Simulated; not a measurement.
**Molecular dynamics of CH6BN (part 1 of 4)**

System: CH6BN.
Method: RKS PBE/def2-SVP.

It belongs to a series of runs on one base structure; here: dynamics from the start. Figures and captions count atoms from 1; the log counts them from 0 in places.

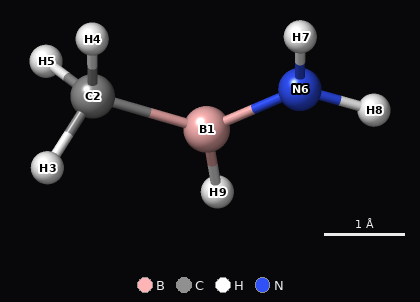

*The input geometry (ball-and-stick view, seen at a tilt; atoms are numbered from 1 in the order of the input).*

Bond lengths as drawn: B–C 1.58 Å, B–H 1.22 Å, B–N 1.40 Å, C–H 1.11 Å and H–N 1.02 Å.

### Summary

| quantity | value |
| --- | --- |
| outcome | finished |
| mean temperature over the second half | 1156 K |
| trajectory | 100 steps, 50 fs |
| ensemble | nvt_nose_hoover |
| temperature in the input | 1500.0 K |
| time step | 0.5 fs |
| potential energy (last step) | −3293.5608 eV |
| mean-field energy (last step) | −3293.5608 eV |
| largest force (length of the vector) (last step) | 6.095 eV/Å |
| hardware | 1 thread of Arm Neoverse V1, 24 GiB of memory available, shared host |
| wall time | 2.5 min |
| peak memory | 0.12 GiB |

### Notes

So short a trajectory is not equilibrated.

### Input
```yaml
crystal:
  periodic: [false, false, false]
  atoms:
    - { symbol: B, position_ang: [0.125975, 0.262108, 0.0301] }
    - { symbol: C, position_ang: [0.04073, -0.088747, 1.567311] }
    - { symbol: H, position_ang: [-0.862323, -0.704875, 1.770208] }
    - { symbol: H, position_ang: [0.922199, -0.629448, 1.971357] }
    - { symbol: H, position_ang: [-0.097959, 0.837815, 2.16597] }
    - { symbol: "N", position_ang: [1.229337, -0.085593, -0.76122] }
    - { symbol: H, position_ang: [2.044628, -0.584366, -0.399457] }
    - { symbol: H, position_ang: [1.296477, 0.134616, -1.754904] }
    - { symbol: H, position_ang: [-0.784664, 0.858489, -0.527864] }
basis:
  gaussian: { orbitals: def2-SVP }
hamiltonian:
  xc: pbe
md:
  timestep: 0.5
  n_steps: 100
  ensemble: nvt_nose_hoover
  temperature: 1500.0
  initial_velocities: maxwell_boltzmann
  seed: 798331
  nose_hoover: { tau: 20.0, chain_length: 5 }
```

Command:
```bash
dft run input.yaml --threads 1 --pin off --max-ram 2048MiB --backend cpu --events-out ev --progress --plain --runs-dir out
```

### Output
```
Engine: dft, aarch64-unknown-linux-gnu
Functional definition: PBE
  parameter kappa = 0.804
  parameter beta = 0.06672455060314922
  exchange = pbe_x(kappa = kappa, mu = beta*pi^2/3)
  correlation = pbe_c(beta = beta)
832 factors; their error is unknown
mean field evaluation 1: about -3284.0624 eV, gradient 7.0e1 eV
mean field evaluation 2: about -3263.5455 eV, gradient 1.1e2 eV
mean field evaluation 4: about -3295.1747 eV, gradient 8.3e0 eV
mean field evaluation 8: about -3295.3420 eV, gradient 9.5e-2 eV
mean field evaluation 16: about -3295.3114 eV, gradient 4.6e-5 eV
mean field -3295.31142471 eV, -121.1004612157 hartree, gradient 4.6e-5 eV, S^2 0.000000; 0 other end points of the search recorded, 0 dependent functions left out
the calculation of the forces begins
reference -3295.31145700 eV, -121.1004624024 hartree; 12, 12 occupied and 60, 60 virtual orbitals, 832 factors
md step     0: t =     0.00 fs  T =  1500.0 K  F+E_penalty+E_count = -3295.31142471 eV  E_kin = 1.357230 eV  conserved = -3293.95419472 eV  (25 SCF iters)
these checks for a lower state are left out or cut short: starts, cluster_reference, orbital_swaps, neighbouring_geometries, increment
832 factors; their error is unknown
mean field -3295.25595123 eV, -121.0984226030 hartree, gradient 2.0e-5 eV, S^2 0.000000; 0 other end points of the search recorded, 0 dependent functions left out
the calculation of the forces begins
reference -3295.25598344 eV, -121.0984237867 hartree; 12, 12 occupied and 60, 60 virtual orbitals, 832 factors
md step     1: t =     0.50 fs  T =  1440.6 K  F+E_penalty+E_count = -3295.25595123 eV  E_kin = 1.303519 eV  conserved = -3293.95244038 eV  (28 SCF iters)
[... from here on the SCF iterations and repeated set-up lines of each step are left out, up to the last step ...]
md step     2: t =     1.00 fs  T =  1284.2 K  F+E_penalty+E_count = -3295.11125324 eV  E_kin = 1.161994 eV  conserved = -3293.94934633 eV  (28 SCF iters)
md step     3: t =     1.50 fs  T =  1080.9 K  F+E_penalty+E_count = -3294.92373188 eV  E_kin = 0.978059 eV  conserved = -3293.94602241 eV  (28 SCF iters)
md step     4: t =     2.00 fs  T =   885.9 K  F+E_penalty+E_count = -3294.74422056 eV  E_kin = 0.801543 eV  conserved = -3293.94355066 eV  (28 SCF iters)
md step     5: t =     2.50 fs  T =   740.7 K  F+E_penalty+E_count = -3294.61105372 eV  E_kin = 0.670187 eV  conserved = -3293.94254662 eV  (29 SCF iters)
md step     6: t =     3.00 fs  T =   663.5 K  F+E_penalty+E_count = -3294.54040898 eV  E_kin = 0.600346 eV  conserved = -3293.94284139 eV  (29 SCF iters)
md step     7: t =     3.50 fs  T =   650.6 K  F+E_penalty+E_count = -3294.52826229 eV  E_kin = 0.588701 eV  conserved = -3293.94378781 eV  (29 SCF iters)
md step     8: t =     4.00 fs  T =   686.2 K  F+E_penalty+E_count = -3294.55964989 eV  E_kin = 0.620904 eV  conserved = -3293.94488129 eV  (28 SCF iters)
md step     9: t =     4.50 fs  T =   750.5 K  F+E_penalty+E_count = -3294.61648514 eV  E_kin = 0.679110 eV  conserved = -3293.94601417 eV  (28 SCF iters)
md step    10: t =     5.00 fs  T =   822.9 K  F+E_penalty+E_count = -3294.67995855 eV  E_kin = 0.744534 eV  conserved = -3293.94726587 eV  (28 SCF iters)
md step    11: t =     5.50 fs  T =   881.2 K  F+E_penalty+E_count = -3294.73014918 eV  E_kin = 0.797328 eV  conserved = -3293.94858729 eV  (28 SCF iters)
md step    12: t =     6.00 fs  T =   904.0 K  F+E_penalty+E_count = -3294.74731485 eV  E_kin = 0.817981 eV  conserved = -3293.94965740 eV  (28 SCF iters)
md step    13: t =     6.50 fs  T =   875.6 K  F+E_penalty+E_count = -3294.71695180 eV  E_kin = 0.792270 eV  conserved = -3293.94998365 eV  (28 SCF iters)
md step    14: t =     7.00 fs  T =   793.9 K  F+E_penalty+E_count = -3294.63709079 eV  E_kin = 0.718325 eV  conserved = -3293.94916800 eV  (28 SCF iters)
md step    15: t =     7.50 fs  T =   676.4 K  F+E_penalty+E_count = -3294.52385171 eV  E_kin = 0.612006 eV  conserved = -3293.94716801 eV  (28 SCF iters)
md step    16: t =     8.00 fs  T =   559.9 K  F+E_penalty+E_count = -3294.41125160 eV  E_kin = 0.506631 eV  conserved = -3293.94449826 eV  (27 SCF iters)
md step    17: t =     8.50 fs  T =   490.7 K  F+E_penalty+E_count = -3294.34220833 eV  E_kin = 0.443982 eV  conserved = -3293.94238188 eV  (26 SCF iters)
md step    18: t =     9.00 fs  T =   503.6 K  F+E_penalty+E_count = -3294.34936087 eV  E_kin = 0.455652 eV  conserved = -3293.94233468 eV  (28 SCF iters)
md step    19: t =     9.50 fs  T =   599.3 K  F+E_penalty+E_count = -3294.43303688 eV  E_kin = 0.542298 eV  conserved = -3293.94478766 eV  (27 SCF iters)
md step    20: t =    10.00 fs  T =   738.9 K  F+E_penalty+E_count = -3294.55561964 eV  E_kin = 0.668532 eV  conserved = -3293.94823415 eV  (27 SCF iters)
md step    21: t =    10.50 fs  T =   865.4 K  F+E_penalty+E_count = -3294.66326222 eV  E_kin = 0.782996 eV  conserved = -3293.95046016 eV  (27 SCF iters)
md step    22: t =    11.00 fs  T =   937.6 K  F+E_penalty+E_count = -3294.71796033 eV  E_kin = 0.848332 eV  conserved = -3293.95051993 eV  (28 SCF iters)
md step    23: t =    11.50 fs  T =   946.0 K  F+E_penalty+E_count = -3294.71255939 eV  E_kin = 0.855973 eV  conserved = -3293.94916135 eV  (27 SCF iters)
md step    24: t =    12.00 fs  T =   904.7 K  F+E_penalty+E_count = -3294.66170520 eV  E_kin = 0.818623 eV  conserved = -3293.94763089 eV  (27 SCF iters)
md step    25: t =    12.50 fs  T =   833.7 K  F+E_penalty+E_count = -3294.58454221 eV  E_kin = 0.754317 eV  conserved = -3293.94651173 eV  (27 SCF iters)
md step    26: t =    13.00 fs  T =   748.7 K  F+E_penalty+E_count = -3294.49568153 eV  E_kin = 0.677453 eV  conserved = -3293.94568686 eV  (28 SCF iters)
md step    27: t =    13.50 fs  T =   662.0 K  F+E_penalty+E_count = -3294.40603942 eV  E_kin = 0.598999 eV  conserved = -3293.94493625 eV  (27 SCF iters)
md step    28: t =    14.00 fs  T =   584.8 K  F+E_penalty+E_count = -3294.32580188 eV  E_kin = 0.529140 eV  conserved = -3293.94424211 eV  (28 SCF iters)
md step    29: t =    14.50 fs  T =   528.2 K  F+E_penalty+E_count = -3294.26491278 eV  E_kin = 0.477915 eV  conserved = -3293.94366304 eV  (28 SCF iters)
md step    30: t =    15.00 fs  T =   502.5 K  F+E_penalty+E_count = -3294.23237581 eV  E_kin = 0.454717 eV  conserved = -3293.94316191 eV  (28 SCF iters)
md step    31: t =    15.50 fs  T =   517.9 K  F+E_penalty+E_count = -3294.23660239 eV  E_kin = 0.468604 eV  conserved = -3293.94267187 eV  (29 SCF iters)
md step    32: t =    16.00 fs  T =   584.0 K  F+E_penalty+E_count = -3294.28578906 eV  E_kin = 0.528405 eV  conserved = -3293.94239575 eV  (29 SCF iters)
md step    33: t =    16.50 fs  T =   705.9 K  F+E_penalty+E_count = -3294.38415668 eV  E_kin = 0.638732 eV  conserved = -3293.94299599 eV  (29 SCF iters)
md step    34: t =    17.00 fs  T =   873.2 K  F+E_penalty+E_count = -3294.52185810 eV  E_kin = 0.790085 eV  conserved = -3293.94517810 eV  (28 SCF iters)
md step    35: t =    17.50 fs  T =  1049.1 K  F+E_penalty+E_count = -3294.66498842 eV  E_kin = 0.949277 eV  conserved = -3293.94879094 eV  (27 SCF iters)
md step    36: t =    18.00 fs  T =  1174.0 K  F+E_penalty+E_count = -3294.75851887 eV  E_kin = 1.062218 eV  conserved = -3293.95240720 eV  (26 SCF iters)
md step    37: t =    18.50 fs  T =  1188.0 K  F+E_penalty+E_count = -3294.74815698 eV  E_kin = 1.074957 eV  conserved = -3293.95390701 eV  (27 SCF iters)
md step    38: t =    19.00 fs  T =  1066.9 K  F+E_penalty+E_count = -3294.61270633 eV  E_kin = 0.965364 eV  conserved = -3293.95160161 eV  (27 SCF iters)
md step    39: t =    19.50 fs  T =   849.0 K  F+E_penalty+E_count = -3294.38940145 eV  E_kin = 0.768209 eV  conserved = -3293.94554923 eV  (27 SCF iters)
md step    40: t =    20.00 fs  T =   633.5 K  F+E_penalty+E_count = -3294.17169113 eV  E_kin = 0.573173 eV  conserved = -3293.93856421 eV  (27 SCF iters)
md step    41: t =    20.50 fs  T =   534.2 K  F+E_penalty+E_count = -3294.06595536 eV  E_kin = 0.483374 eV  conserved = -3293.93514250 eV  (27 SCF iters)
md step    42: t =    21.00 fs  T =   610.3 K  F+E_penalty+E_count = -3294.12494978 eV  E_kin = 0.552233 eV  conserved = -3293.93769830 eV  (27 SCF iters)
md step    43: t =    21.50 fs  T =   826.8 K  F+E_penalty+E_count = -3294.31144275 eV  E_kin = 0.748077 eV  conserved = -3293.94404186 eV  (27 SCF iters)
md step    44: t =    22.00 fs  T =  1081.9 K  F+E_penalty+E_count = -3294.52724709 eV  E_kin = 0.978966 eV  conserved = -3293.94972606 eV  (27 SCF iters)
md step    45: t =    22.50 fs  T =  1273.1 K  F+E_penalty+E_count = -3294.67728826 eV  E_kin = 1.151918 eV  conserved = -3293.95206462 eV  (28 SCF iters)
md step    46: t =    23.00 fs  T =  1343.4 K  F+E_penalty+E_count = -3294.71268605 eV  E_kin = 1.215563 eV  conserved = -3293.95120101 eV  (27 SCF iters)
md step    47: t =    23.50 fs  T =  1288.6 K  F+E_penalty+E_count = -3294.63371236 eV  E_kin = 1.165910 eV  conserved = -3293.94861731 eV  (29 SCF iters)
md step    48: t =    24.00 fs  T =  1138.2 K  F+E_penalty+E_count = -3294.47071534 eV  E_kin = 1.029824 eV  conserved = -3293.94560268 eV  (29 SCF iters)
md step    49: t =    24.50 fs  T =   936.1 K  F+E_penalty+E_count = -3294.26517222 eV  E_kin = 0.847010 eV  conserved = -3293.94272086 eV  (29 SCF iters)
md step    50: t =    25.00 fs  T =   729.6 K  F+E_penalty+E_count = -3294.06003955 eV  E_kin = 0.660117 eV  conserved = -3293.94004067 eV  (29 SCF iters)
md step    51: t =    25.50 fs  T =   565.1 K  F+E_penalty+E_count = -3293.89698843 eV  E_kin = 0.511286 eV  conserved = -3293.93768914 eV  (29 SCF iters)
md step    52: t =    26.00 fs  T =   484.2 K  F+E_penalty+E_count = -3293.81291575 eV  E_kin = 0.438135 eV  conserved = -3293.93624258 eV  (29 SCF iters)
md step    53: t =    26.50 fs  T =   513.2 K  F+E_penalty+E_count = -3293.83049257 eV  E_kin = 0.464366 eV  conserved = -3293.93646085 eV  (29 SCF iters)
md step    54: t =    27.00 fs  T =   650.7 K  F+E_penalty+E_count = -3293.94676772 eV  E_kin = 0.588746 eV  conserved = -3293.93852010 eV  (29 SCF iters)
md step    55: t =    27.50 fs  T =   864.4 K  F+E_penalty+E_count = -3294.13047248 eV  E_kin = 0.782148 eV  conserved = -3293.94171474 eV  (27 SCF iters)
md step    56: t =    28.00 fs  T =  1101.7 K  F+E_penalty+E_count = -3294.33232640 eV  E_kin = 0.996865 eV  conserved = -3293.94498444 eV  (29 SCF iters)
md step    57: t =    28.50 fs  T =  1306.6 K  F+E_penalty+E_count = -3294.50137728 eV  E_kin = 1.182258 eV  conserved = -3293.94747520 eV  (30 SCF iters)
md step    58: t =    29.00 fs  T =  1435.6 K  F+E_penalty+E_count = -3294.59905636 eV  E_kin = 1.298955 eV  conserved = -3293.94867992 eV  (29 SCF iters)
md step    59: t =    29.50 fs  T =  1467.5 K  F+E_penalty+E_count = -3294.60772248 eV  E_kin = 1.327808 eV  conserved = -3293.94853007 eV  (29 SCF iters)
md step    60: t =    30.00 fs  T =  1405.5 K  F+E_penalty+E_count = -3294.53198941 eV  E_kin = 1.271745 eV  conserved = -3293.94736742 eV  (28 SCF iters)
md step    61: t =    30.50 fs  T =  1273.1 K  F+E_penalty+E_count = -3294.39393622 eV  E_kin = 1.151913 eV  conserved = -3293.94529608 eV  (28 SCF iters)
md step    62: t =    31.00 fs  T =  1111.8 K  F+E_penalty+E_count = -3294.23101495 eV  E_kin = 1.005953 eV  conserved = -3293.94190282 eV  (28 SCF iters)
md step    63: t =    31.50 fs  T =   983.1 K  F+E_penalty+E_count = -3294.09908758 eV  E_kin = 0.889494 eV  conserved = -3293.93780240 eV  (28 SCF iters)
md step    64: t =    32.00 fs  T =   953.6 K  F+E_penalty+E_count = -3294.06024524 eV  E_kin = 0.862853 eV  conserved = -3293.93572648 eV  (28 SCF iters)
md step    65: t =    32.50 fs  T =  1054.3 K  F+E_penalty+E_count = -3294.14344433 eV  E_kin = 0.953968 eV  conserved = -3293.93796571 eV  (28 SCF iters)
md step    66: t =    33.00 fs  T =  1248.2 K  F+E_penalty+E_count = -3294.31293795 eV  E_kin = 1.129367 eV  conserved = -3293.94327517 eV  (28 SCF iters)
md step    67: t =    33.50 fs  T =  1447.4 K  F+E_penalty+E_count = -3294.48554576 eV  E_kin = 1.309659 eV  conserved = -3293.94809924 eV  (28 SCF iters)
md step    68: t =    34.00 fs  T =  1566.3 K  F+E_penalty+E_count = -3294.58177991 eV  E_kin = 1.417213 eV  conserved = -3293.94994259 eV  (29 SCF iters)
md step    69: t =    34.50 fs  T =  1563.3 K  F+E_penalty+E_count = -3294.56483824 eV  E_kin = 1.414463 eV  conserved = -3293.94852709 eV  (29 SCF iters)
md step    70: t =    35.00 fs  T =  1450.7 K  F+E_penalty+E_count = -3294.44791441 eV  E_kin = 1.312609 eV  conserved = -3293.94498500 eV  (29 SCF iters)
md step    71: t =    35.50 fs  T =  1278.9 K  F+E_penalty+E_count = -3294.27864829 eV  E_kin = 1.157203 eV  conserved = -3293.94103312 eV  (29 SCF iters)
md step    72: t =    36.00 fs  T =  1108.2 K  F+E_penalty+E_count = -3294.11316011 eV  E_kin = 1.002751 eV  conserved = -3293.93838779 eV  (30 SCF iters)
md step    73: t =    36.50 fs  T =   980.6 K  F+E_penalty+E_count = -3293.98993868 eV  E_kin = 0.887244 eV  conserved = -3293.93793595 eV  (30 SCF iters)
md step    74: t =    37.00 fs  T =   905.1 K  F+E_penalty+E_count = -3293.91622697 eV  E_kin = 0.818907 eV  conserved = -3293.93915926 eV  (27 SCF iters)
md step    75: t =    37.50 fs  T =   865.0 K  F+E_penalty+E_count = -3293.87509326 eV  E_kin = 0.782674 eV  conserved = -3293.94055971 eV  (30 SCF iters)
md step    76: t =    38.00 fs  T =   841.2 K  F+E_penalty+E_count = -3293.84738630 eV  E_kin = 0.761108 eV  conserved = -3293.94063556 eV  (29 SCF iters)
md step    77: t =    38.50 fs  T =   835.4 K  F+E_penalty+E_count = -3293.83404592 eV  E_kin = 0.755879 eV  conserved = -3293.93880060 eV  (30 SCF iters)
md step    78: t =    39.00 fs  T =   878.4 K  F+E_penalty+E_count = -3293.86386118 eV  E_kin = 0.794836 eV  conserved = -3293.93625944 eV  (30 SCF iters)
md step    79: t =    39.50 fs  T =  1009.3 K  F+E_penalty+E_count = -3293.97434073 eV  E_kin = 0.913259 eV  conserved = -3293.93576726 eV  (30 SCF iters)
md step    80: t =    40.00 fs  T =  1233.8 K  F+E_penalty+E_count = -3294.17174974 eV  E_kin = 1.116371 eV  conserved = -3293.93903488 eV  (29 SCF iters)
md step    81: t =    40.50 fs  T =  1499.7 K  F+E_penalty+E_count = -3294.40709690 eV  E_kin = 1.356988 eV  conserved = -3293.94463786 eV  (28 SCF iters)
md step    82: t =    41.00 fs  T =  1717.0 K  F+E_penalty+E_count = -3294.59619649 eV  E_kin = 1.553543 eV  conserved = -3293.94963700 eV  (28 SCF iters)
md step    83: t =    41.50 fs  T =  1802.9 K  F+E_penalty+E_count = -3294.66321540 eV  E_kin = 1.631269 eV  conserved = -3293.95195883 eV  (27 SCF iters)
md step    84: t =    42.00 fs  T =  1719.8 K  F+E_penalty+E_count = -3294.57427767 eV  E_kin = 1.556069 eV  conserved = -3293.95059817 eV  (27 SCF iters)
md step    85: t =    42.50 fs  T =  1494.1 K  F+E_penalty+E_count = -3294.35409732 eV  E_kin = 1.351883 eV  conserved = -3293.94541807 eV  (27 SCF iters)
md step    86: t =    43.00 fs  T =  1215.8 K  F+E_penalty+E_count = -3294.08602411 eV  E_kin = 1.100093 eV  conserved = -3293.93808209 eV  (27 SCF iters)
md step    87: t =    43.50 fs  T =  1007.0 K  F+E_penalty+E_count = -3293.88393700 eV  E_kin = 0.911123 eV  conserved = -3293.93239687 eV  (27 SCF iters)
md step    88: t =    44.00 fs  T =   960.8 K  F+E_penalty+E_count = -3293.83481142 eV  E_kin = 0.869369 eV  conserved = -3293.93184408 eV  (27 SCF iters)
md step    89: t =    44.50 fs  T =  1089.2 K  F+E_penalty+E_count = -3293.94800021 eV  E_kin = 0.985516 eV  conserved = -3293.93628257 eV  (27 SCF iters)
md step    90: t =    45.00 fs  T =  1322.3 K  F+E_penalty+E_count = -3294.15600834 eV  E_kin = 1.196434 eV  conserved = -3293.94230789 eV  (27 SCF iters)
md step    91: t =    45.50 fs  T =  1557.4 K  F+E_penalty+E_count = -3294.36246921 eV  E_kin = 1.409178 eV  conserved = -3293.94674132 eV  (27 SCF iters)
md step    92: t =    46.00 fs  T =  1709.8 K  F+E_penalty+E_count = -3294.49029385 eV  E_kin = 1.547064 eV  conserved = -3293.94863213 eV  (27 SCF iters)
md step    93: t =    46.50 fs  T =  1734.1 K  F+E_penalty+E_count = -3294.49996314 eV  E_kin = 1.569066 eV  conserved = -3293.94851081 eV  (27 SCF iters)
md step    94: t =    47.00 fs  T =  1621.9 K  F+E_penalty+E_count = -3294.38539064 eV  E_kin = 1.467537 eV  conserved = -3293.94697451 eV  (27 SCF iters)
md step    95: t =    47.50 fs  T =  1394.8 K  F+E_penalty+E_count = -3294.16677802 eV  E_kin = 1.262010 eV  conserved = -3293.94400995 eV  (28 SCF iters)
md step    96: t =    48.00 fs  T =  1103.7 K  F+E_penalty+E_count = -3293.89037528 eV  E_kin = 0.998625 eV  conserved = -3293.93940144 eV  (28 SCF iters)
md step    97: t =    48.50 fs  T =   828.0 K  F+E_penalty+E_count = -3293.62892619 eV  E_kin = 0.749195 eV  conserved = -3293.93410762 eV  (29 SCF iters)
md step    98: t =    49.00 fs  T =   655.4 K  F+E_penalty+E_count = -3293.46403360 eV  E_kin = 0.593036 eV  conserved = -3293.93086438 eV  (29 SCF iters)
md step    99: t =    49.50 fs  T =   639.4 K  F+E_penalty+E_count = -3293.44523288 eV  E_kin = 0.578544 eV  conserved = -3293.93172282 eV  (29 SCF iters)
these checks for a lower state are left out or cut short: starts, cluster_reference, orbital_swaps, neighbouring_geometries, increment
832 factors; their error is unknown
mean field -3293.56081449 eV, -121.0361274770 hartree, gradient 9.0e-6 eV, S^2 0.000000; 0 other end points of the search recorded, 0 dependent functions left out
the calculation of the forces begins
reference -3293.56084644 eV, -121.0361286510 hartree; 12, 12 occupied and 60, 60 virtual orbitals, 832 factors
832 factors; their error is unknown
mean field -3293.56081449 eV, -121.0361274770 hartree, gradient 1.3e-5 eV, S^2 0.000000; 1 other end points of the search recorded, 0 dependent functions left out
the calculation of the forces begins
reference -3293.56084644 eV, -121.0361286510 hartree; 12, 12 occupied and 60, 60 virtual orbitals, 832 factors
md step   100: t =    50.00 fs  T =   769.8 K  F+E_penalty+E_count = -3293.56081449 eV  E_kin = 0.696529 eV  conserved = -3293.93536014 eV  (27 SCF iters)
```

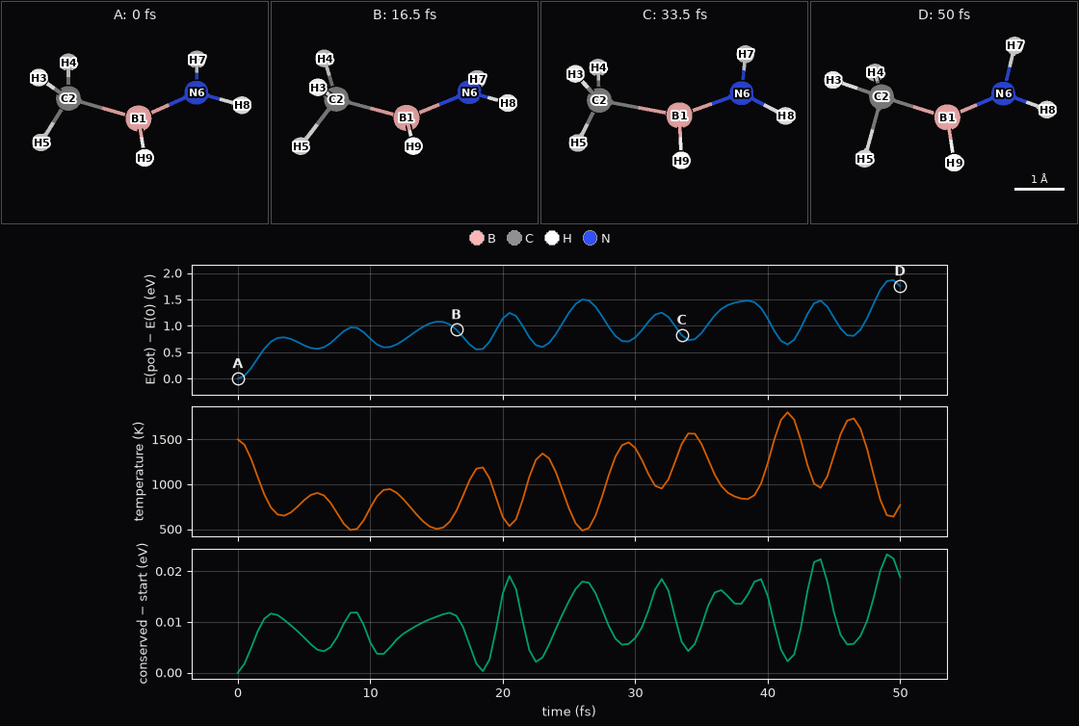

*Frames of the molecular dynamics (ball-and-stick, seen at a tilt) above the curves, on which the letters mark them.*

The trajectory kept here has 101 frames over 50 fs. The temperature starts at 1500 K, ranges from 484 to 1803 K and averages 1156 K over the second half. The potential energy ends 1.751 eV above its first value. The conserved quantity stays within 0.023 eV. After an unweighted best fit of the last frame on the first, the root-mean-square displacement is 0.30 Å, and H7 has moved furthest (0.47 Å).
